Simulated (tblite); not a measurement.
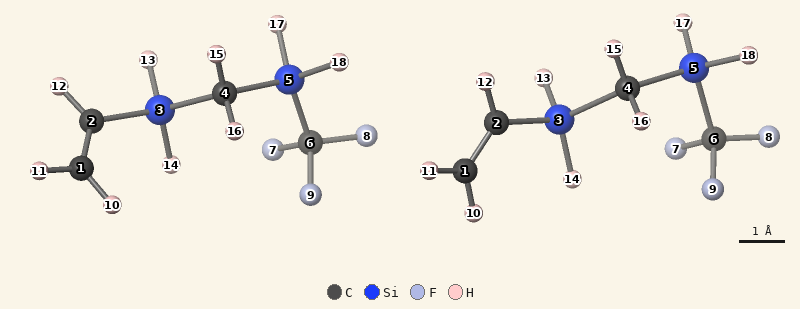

Two geometries of C$_{4}$H$_{9}$F$_{3}$Si$_{2}$, drawn at one scale. One is the start of a relaxation, the other its converged end. Style: ball-and-stick. Shown at a tilt.

Theory: tblite 0.8.0, GFN2-xTB geometry optimisation, gas phase. 

> Which one is relaxed?

The right one is the relaxed one. The atom that moves furthest after the best rigid fit is H10 (1.20 Å). Largest moves by element: H 1.20 Å, C 0.42 Å, Si 0.29 Å, F 0.15 Å. Some distances before and after: Si5–C6 1.827 → 1.947 Å, Si3–C4 1.839 → 1.926 Å, Si5–H17 1.500 → 1.462 Å, C2–Si3 1.849 → 1.885 Å. Bond angles that change, for instance: C4–Si5–H18 105.9° → 115.0°, C4–Si5–C6 115.0° → 106.0°, Si3–C4–Si5 107.7° → 116.6°. Groups turn about C2–Si3 by about 55°. The energy falls by 51.3 kJ/mol in 184 geometry steps.

Time and hardware: the GFN2-xTB geometry optimisation behind this (18 atoms in its input) took 2.7 s of wall time on one thread of Intel Xeon at 2.5 GHz, with a peak memory of 0.18 GiB. The host was shared with other jobs, which can slow a run.
